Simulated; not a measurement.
# SiCNCl2 (SMILES N#C[Si](Cl)Cl) at UHF/def2-SVP

Aim: the electronic atomisation energy of SiCNCl2 at UHF/def2-SVP, from 5 runs. 

Program for the calculation: unnamed code.

53 further runs of the same task are left out: 53 set aside as unsound or not needed.

## (1) The structure to begin with

SiCNCl2: 5 atoms, total charge 0, spin state doublet. As SMILES, `N#C[Si](Cl)Cl`. The coordinates come from a PBE0-D4/def2-TZVP relaxation.

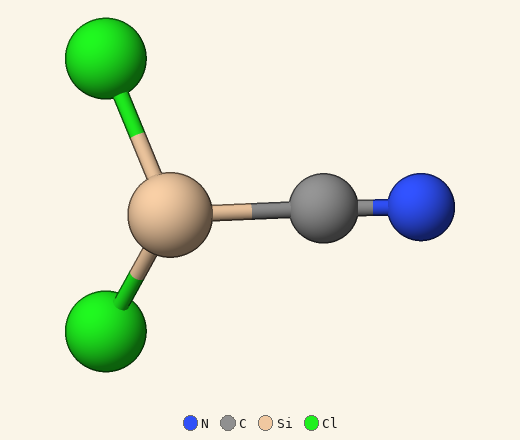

Viewed from a chosen angle; nitrogen blue, carbon grey, silicon light orange, chlorine green.

## (2) The energy at UHF/def2-SVP

Contents of molecule.yaml:

```yaml
crystal:
  periodic: [false, false, false]
  atoms:
    - {symbol: "N", position_ang: [1.201600, -1.321300, 1.493500]}
    - {symbol: C, position_ang: [0.679800, -0.711000, 0.665600]}
    - {symbol: Si, position_ang: [-0.019800, 0.182100, -0.779800]}
    - {symbol: Cl, position_ang: [-1.952900, -0.397300, -0.997900]}
    - {symbol: Cl, position_ang: [0.141100, 2.173800, -0.422800]}
basis:
  gaussian: {orbitals: def2-SVP}
output: {orbitals: {seedname: orbitals}}
hamiltonian: {xc: hf}
magnetization: {spin_polarized: true, initial_magnetization: 1}
accuracy: high
```

Command:

```console
$ dft run molecule.yaml --threads 1 --pin off --max-ram 3480MiB --events-out events.jsonl --progress --plain --runs-dir runs
```

Log:

```text
Warning: RAYON_NUM_THREADS=1 ignored (pool sized by the plan → 1); use --threads N
Functional definition: HF
  name "HF"
  exchange = exact_x
  correlation = 0
1609 factors; integrals over basis functions are off by at most 3.3e-9 eV
mean field evaluation 1: about -35367.0447 eV, gradient 2.4e1 eV
mean field evaluation 2: about -35367.0584 eV, gradient 2.4e1 eV
mean field evaluation 4: about -35370.6943 eV, gradient 3.1e0 eV
mean field evaluation 8: about -35370.8358 eV, gradient 2.1e-1 eV
mean field evaluation 16: about -35370.0715 eV, gradient 4.8e0 eV
mean field evaluation 32: about -35370.7933 eV, gradient 3.8e-1 eV
mean field -35370.84039081 eV, -1299.8544091457 hartree, gradient 4.4e-8 eV, S^2 0.778477; 0 other end points of the search recorded, 0 dependent functions left out
reference -35370.84039081 eV, -1299.8544091457 hartree; 31, 30 occupied and 51, 52 virtual orbitals, 1609 factors
Total energy: -35370.84039081 eV, -1299.8544091457 hartree
```

It took 2.5 s on 1 thread of AMD EPYC 9R45 (Zen 5), shared host; peak memory 0.31 GiB.

## (3) The C atom, same level

Contents of molecule.yaml:

```yaml
crystal:
  periodic: [false, false, false]
  atoms:
    - symbol: C
      position_ang: [0.000000, 0.000000, 0.000000]
basis:
  gaussian: {orbitals: def2-SVP}
magnetization: {spin_polarized: true, initial_magnetization: 2}
hamiltonian: {xc: hf}
accuracy: high
```

Run the same way, it converges to -37.64523 Eh (log not shown).

## (4) The Cl atom at the same level

Contents of molecule.yaml:

```yaml
basis:
  gaussian:
    orbitals: def2-SVP
crystal:
  periodic: [false, false, false]
  atoms:
    - {symbol: Cl, position_ang: [0.000000, 0.000000, 0.000000]}
magnetization:
  spin_polarized: true
  initial_magnetization: 1
accuracy: high
hamiltonian:
  xc: hf
```

Run the same way, it converges to -459.31930 Eh (log not shown).

## (5) The N atom at the same level

Contents of job.yaml:

```yaml
crystal:
  periodic: [false, false, false]
  atoms:
    - symbol: "N"
      position_ang: [0.000000, 0.000000, 0.000000]
basis:
  gaussian:
    orbitals: def2-SVP
magnetization:
  spin_polarized: true
  initial_magnetization: 3
accuracy: high
hamiltonian:
  xc: hf
```

Command:

```console
$ dft run job.yaml --threads 1 --pin off --max-ram 3480MiB --events-out events.jsonl --progress --plain --runs-dir runs
```

Log:

```text
Warning: RAYON_NUM_THREADS=1 ignored (pool sized by the plan → 1); use --threads N
Functional definition: HF
  name "HF"
  exchange = exact_x
  correlation = 0
95 factors; integrals over basis functions are off by at most 1.2e-9 eV
mean field evaluation 1: about -1478.4820 eV, gradient 3.9e0 eV
mean field evaluation 2: about -1478.4830 eV, gradient 3.9e0 eV
mean field evaluation 4: about -1478.5723 eV, gradient 1.4e-1 eV
mean field evaluation 8: about -1478.5724 eV, gradient 2.2e-5 eV
mean field -1478.57238683 eV, -54.3365330037 hartree, gradient 2.6e-8 eV, S^2 3.756787; 0 other end points of the search recorded, 0 dependent functions left out
reference -1478.57238683 eV, -54.3365330037 hartree; 5, 2 occupied and 9, 12 virtual orbitals, 95 factors
Total energy: -1478.57238683 eV, -54.3365330037 hartree
```

Run time: 0.04 s. Hardware: 1 thread of AMD EPYC 9R45 (Zen 5), shared host.

## (6) The Si atom at the same level

Contents of molecule.yaml:

```yaml
crystal:
  periodic: [false, false, false]
  atoms:
    - {symbol: Si, position_ang: [0.000000, 0.000000, 0.000000]}
basis:
  gaussian: {orbitals: def2-SVP}
magnetization: {spin_polarized: true, initial_magnetization: 2}
hamiltonian: {xc: hf}
accuracy: high
```

Run the same way, it converges to -288.75313 Eh (log not shown).

## (7) What came out

At UHF/def2-SVP:

| quantity | value |
| --- | --- |
| molecule: total energy | -1299.85441 Eh |
| molecule: HOMO energy (highest over α and β) | -10.55 eV |
| molecule: LUMO energy (lowest over α and β) | 0.01 eV |
| molecule: ⟨S²⟩ | 0.778 |
| C atom: total energy | -37.64523 Eh |
| C atom: ⟨S²⟩ | 2.007 |
| Cl atom: total energy | -459.31930 Eh |
| Cl atom: ⟨S²⟩ | 0.755 |
| N atom: total energy | -54.33653 Eh |
| N atom: ⟨S²⟩ | 3.757 |
| Si atom: total energy | -288.75313 Eh |
| Si atom: ⟨S²⟩ | 2.009 |
| electronic atomisation energy | 13.086 eV |

What this shows: Taking the molecule apart into free atoms costs 13.09 eV (302 kcal/mol), before zero-point energy and without spin-orbit coupling. Hartree–Fock lacks the correlation of the bonding pairs, which as a rule makes this value much too low; in minimal bases other errors can mask that.
